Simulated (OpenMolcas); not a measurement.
**Single-point calculation, with input and output: C₂H₅AlO (part 1 of 3)**

- system: C₂H₅AlO
- method: CASPT2/6-31G* (OpenMolcas 26.06)

A bond length was changed on purpose from its optimised value.

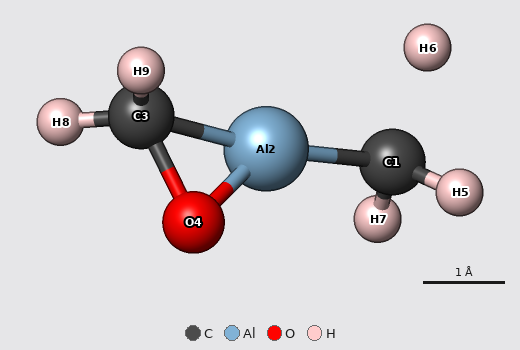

The structure as given in the input (ball-and-stick view, seen at a tilt; atoms are numbered from 1 in the order of the input). Sticks mark near contacts. Bond lengths as drawn: Al–C 1.88 to 1.93 Å, Al–O 1.71 Å, C–H 1.09 Å and C–O 1.49 Å.

The input:
```
* C2H5AlO CASPT2
&GATEWAY
BasLib
$CurrDir
Coord
input.xyz
Basis
6-31Gs
Group
NoSym
&SEWARD
&RASSCF
FileOrb
$CurrDir/step2.RasOrb
Spin
1
Nactel
4 0 0
Inactive
17
Ras2
4
OrbListing
Few
&CASPT2
IPEA
0.25
Imaginary
0.1
Frozen
8
```

File input.xyz:
```
9

C     -0.556249     0.867297    -1.363502
Al     0.165951    -0.529603    -0.237802
C      0.793351    -1.733103     1.067298
O      0.903951    -2.062403    -0.379902
H      0.154351     1.122097    -2.154102
H     -0.900200     2.226000    -0.517500
H     -1.476549     0.523897    -1.844102
H      0.153151    -2.433403     1.605698
H      1.767851    -1.650303     1.550798
```

Run as:
```bash
export MOLCAS_MEM=1860
pymolcas step3.inp > step3.log
```

The program's output:
```
--- Start Module: gateway ---

                                              &GATEWAY

                       available to each process: 1.9 GB of memory, 1 thread

 Basis Set     1 Label: C.6-31GS
 Basis set is read from library:.
 basistype.tbl is not found

 Basis Set     2 Label: AL.6-31GS
 Basis set is read from library:.
 basistype.tbl is not found

 Basis Set     3 Label: C.6-31GS
 Basis set is read from library:.
 basistype.tbl is not found

 Basis Set     4 Label: O.6-31GS
 Basis set is read from library:.
 basistype.tbl is not found

 Basis Set     5 Label: H.6-31GS
 Basis set is read from library:.
 basistype.tbl is not found

++    Symmetry information:
      ---------------------

                    Character Table for C1

                             E
                    a        1  x, y, xy, Rz, z, xz, Ry, yz, Rx, I
--

++    Basis set information:
      ----------------------

      Basis set label: C.6-31GS.........

      Electronic valence basis set:
      ------------------
      Associated Effective Charge   6.000000 au
      Associated Actual Charge      6.000000 au
      Nuclear Model: Point charge

      Shell  nPrim  nBasis  Cartesian Spherical Contaminant
         s      10       3        X
         p       4       2        X
         d       1       1                 X

      Basis set label: AL.6-31GS.........

      Electronic valence basis set:
      ------------------
      Associated Effective Charge  13.000000 au
      Associated Actual Charge     13.000000 au
      Nuclear Model: Point charge

      Shell  nPrim  nBasis  Cartesian Spherical Contaminant
         s      16       4        X
         p      10       3        X
         d       1       1                 X

      Basis set label: C.6-31GS.........

      Electronic valence basis set:
      ------------------
      Associated Effective Charge   6.000000 au
      Associated Actual Charge      6.000000 au
      Nuclear Model: Point charge

      Shell  nPrim  nBasis  Cartesian Spherical Contaminant
         s      10       3        X
         p       4       2        X
         d       1       1                 X

      Basis set label: O.6-31GS.........

      Electronic valence basis set:
      ------------------
      Associated Effective Charge   8.000000 au
      Associated Actual Charge      8.000000 au
      Nuclear Model: Point charge

      Shell  nPrim  nBasis  Cartesian Spherical Contaminant
         s      10       3        X
         p       4       2        X
         d       1       1                 X

      Basis set label: H.6-31GS.........

      Electronic valence basis set:
      ------------------
      Associated Effective Charge   1.000000 au
      Associated Actual Charge      1.000000 au
      Nuclear Model: Point charge

      Shell  nPrim  nBasis  Cartesian Spherical Contaminant
         s       4       2        X
--

++    Molecular structure info:
      -------------------------

                    ************************************************
                    **** Cartesian Coordinates / bohr, angstrom ****
                    ************************************************

     Center  Label                x              y              z                     x              y              z
        1      C1              -1.051158       1.638954      -2.576645             -0.556249       0.867297      -1.363502
        2      AL2              0.313602      -1.000805      -0.449381              0.165951      -0.529603      -0.237802
        3      C3               1.499216      -3.275090       2.016901              0.793351      -1.733103       1.067298
        4      O4               1.708220      -3.897377      -0.717911              0.903951      -2.062403      -0.379902
        5      H5               0.291681       2.120456      -4.070663              0.154351       1.122097      -2.154102
        6      H6              -1.701131       4.206530      -0.977933             -0.900200       2.226000      -0.517500
        7      H7              -2.790273       0.990022      -3.484848             -1.476549       0.523897      -1.844102
        8      H8               0.289413      -4.598465       3.034329              0.153151      -2.433403       1.605698
        9      H9               3.340754      -3.118621       2.930583              1.767851      -1.650303       1.550798

                    ***************************************
                    *    InterNuclear Distances / bohr    *
                    ***************************************

               1 C1            2 AL2           3 C3            4 O4            5 H5            6 H6
    1 C1       0.000000
    2 AL2      3.654607        0.000000
    3 C3       7.193949        3.558174        0.000000
    4 O4       6.459104        3.226019        2.812493        0.000000
    5 H5       2.065708        4.780840        8.223654        7.032911        0.000000
    6 H6       3.093670        5.608463        8.670980        8.795715        4.229419        0.000000
    7 H7       2.066510        4.776138        8.176805        7.195766        3.334592        4.220992
    8 H8       8.496209        5.007992        2.061578        4.072326        9.778795        9.878688
    9 H9       8.500175        5.007290        2.061689        4.072240        9.260789        9.713648

               7 H7            8 H8            9 H9
    7 H7       0.000000
    8 H8       9.122244        0.000000
    9 H9       9.778967        3.392843        0.000000

                    *******************************************
                    *    InterNuclear Distances / angstrom    *
                    *******************************************

               1 C1            2 AL2           3 C3            4 O4            5 H5            6 H6
    1 C1       0.000000
    2 AL2      1.933935        0.000000
    3 C3       3.806874        1.882904        0.000000
    4 O4       3.418010        1.707136        1.488307        0.000000
    5 H5       1.093126        2.529912        4.351770        3.721656        0.000000
    6 H6       1.637100        2.967871        4.588485        4.654492        2.238112        0.000000
    7 H7       1.093550        2.527423        4.326979        3.807835        1.764590        2.233653
    8 H8       4.496000        2.650115        1.090940        2.154982        5.174715        5.227576
    9 H9       4.498099        2.649744        1.090999        2.154937        4.900599        5.140241

               7 H7            8 H8            9 H9
    7 H7       0.000000
    8 H8       4.827283        0.000000
    9 H9       5.174807        1.795415        0.000000

                    **************************************
                    *    Valence Bond Angles / degree    *
                    **************************************
                          Atom centers                 Phi
                      5 H5       1 C1       7 H7       107.60
                      4 O4       3 C3       8 H8       112.42
                      4 O4       3 C3       9 H9       112.42
                      8 H8       3 C3       9 H9       110.74
--

            Nuclear Potential Energy            143.87307764 au

--- Stop Module: gateway /rc=_RC_ALL_IS_WELL_ ---

--- Start Module: seward ---

                                              &SEWARD

                       available to each process: 1.9 GB of memory, 1 thread

               SEWARD will generate:
                  Multipole Moment integrals up to order  2
                  Kinetic Energy integrals
                  Nuclear Attraction integrals (point charge)
                  One-Electron Hamiltonian integrals
                  Velocity integrals
                  Orbital angular momentum around (  0.5636  -1.5188  -0.4570 )
                  Velocity quadrupole around (  0.5636  -1.5188  -0.4570 )
                  Two-Electron Repulsion integrals

                   Integrals are discarded if absolute value <: 1.00E-14
                   Integral cutoff threshold is set to       <: 1.00E-16

            Nuclear Potential Energy            143.87307764 au

      Basis set specifications :
      Symmetry species         a
      Basis functions           70

--- Stop Module: seward /rc=_RC_ALL_IS_WELL_ ---
--- Module seward spent 2 seconds ---

--- Start Module: rasscf ---

                                              &RASSCF

                       available to each process: 1.9 GB of memory, 1 thread

      Header of the ONEINT file:
      --------------------------

      OrdInt status: non-squared

      Cartesian coordinates in angstrom:
      -----------------------------------------------------
      No.  Label        X            Y            Z
      -----------------------------------------------------
       1   C1        -0.55624900   0.86729700  -1.36350200
       2   AL2        0.16595100  -0.52960300  -0.23780200
       3   C3         0.79335100  -1.73310300   1.06729800
       4   O4         0.90395100  -2.06240300  -0.37990200
       5   H5         0.15435100   1.12209700  -2.15410200
       6   H6        -0.90020000   2.22600000  -0.51750000
       7   H7        -1.47654900   0.52389700  -1.84410200
       8   H8         0.15315100  -2.43340300   1.60569800
       9   H9         1.76785100  -1.65030300   1.55079800
      -----------------------------------------------------
      Nuclear repulsion energy =  143.87307764

++    Wave function specifications:
      -----------------------------

      Number of closed shell electrons          34
      Number of electrons in active shells       4
      Max number of holes in RAS1 space          0
      Max nr of electrons in RAS3 space          0
      Number of inactive orbitals               17
      Number of active orbitals                  4
      Number of secondary orbitals              49
      Spin quantum number                      0.0
      State symmetry                             1
--

++    Orbital specifications:
      -----------------------

      Symmetry species                           1
                                                 a
      Frozen orbitals                            0
      Inactive orbitals                         17
      Active orbitals                            4
      RAS1 orbitals                              0
      RAS2 orbitals                              4
      RAS3 orbitals                              0
      Secondary orbitals                        49
      Deleted orbitals                           0
      Number of basis functions                 70
--

++    CI expansion specifications:
      ----------------------------

      Number of CSFs                            20
      Number of spin combinations               21
      Number of determinants                    36
      Number of root(s) required                 1
      Root chosen for geometry opt.              1
      CI root used                               1

      highest root included in the CI            1
      max. size of the explicit Hamiltonian     20
--

++    Optimization specifications:
      ----------------------------

      RASSCF algorithm: Conventional
      Maximum number of macro iterations       200
      Maximum number of SX iterations          100
      Threshold for RASSCF energy            1.000E-08
      Threshold for max MO rotation          1.000E-01
      Threshold for max BLB element          1.000E-04
      Level shift parameter                  5.000E-01
      Make Quasi-Newton update
--

      The MO-coefficients are taken from the file:
      step2.RasOrb
      Title: RASSCF average (pseudo-natural) orbitals

      Total molecular charge    0.00

      ************************************************************************************************************************
      *                                            Wave function control section                                             *
      ************************************************************************************************************************

                                         RASSCF iterations: Energy and convergence statistics
                                         ----------------------------------------------------

          iter iter root      energy       change     param      element    value   shift minimum  type update hh:mm:ss
 Nr of preliminary CI iterations:   1
        1   1    5    1  -395.32432874    0.00E+00  -1.58E-05   17  20 1  3.32E-06   0.05   0.00    SX    NO    0:00:00
        2   1    4    1  -395.32432874   -2.01E-10  -8.84E-06   17  20 1  1.24E-06   0.05   0.00    SX    NO    0:00:00
        3   1    4    1  -395.32432874   -5.66E-11  -6.99E-06   17  20 1  5.88E-07   0.05   0.00    SX    NO    0:00:00
        4   1    3    1  -395.32432874   -2.80E-11  -5.86E-06   17  30 1  3.19E-07   0.05   0.00    SX    NO    0:00:00
      Convergence after  4 iterations
        5   1    3    1  -395.32432874   -1.46E-11  -5.86E-06   14  20 1  2.18E-07   0.05   0.00    SX    NO    0:00:00

      ************************************************************************************************************************
                                                      Wave function printout:
                       occupation of active orbitals, and spin coupling of open shells (u,d: Spin up or down)
      ************************************************************************************************************************

      Note: transformation to natural orbitals
      has been made, which may change the order of the CSFs.

      printout of CI-coefficients larger than  0.05 for root  1
      energy=    -395.324329
      conf/sym  1111     Coeff  Weight
             1  2200  -0.98525 0.97072
             8  2002   0.14309 0.02047
            12  0220   0.08417 0.00708

      Natural orbitals and occupation numbers for root  1
      sym 1:   1.983988   1.957110   0.016664   0.042238
```

Cost: the OpenMolcas run behind this (9 atoms in its input) needed 6.9 s of wall time on one thread of Intel Xeon Platinum 8259CL (Skylake/Cascade Lake). The host was shared with other jobs, which can slow a run.
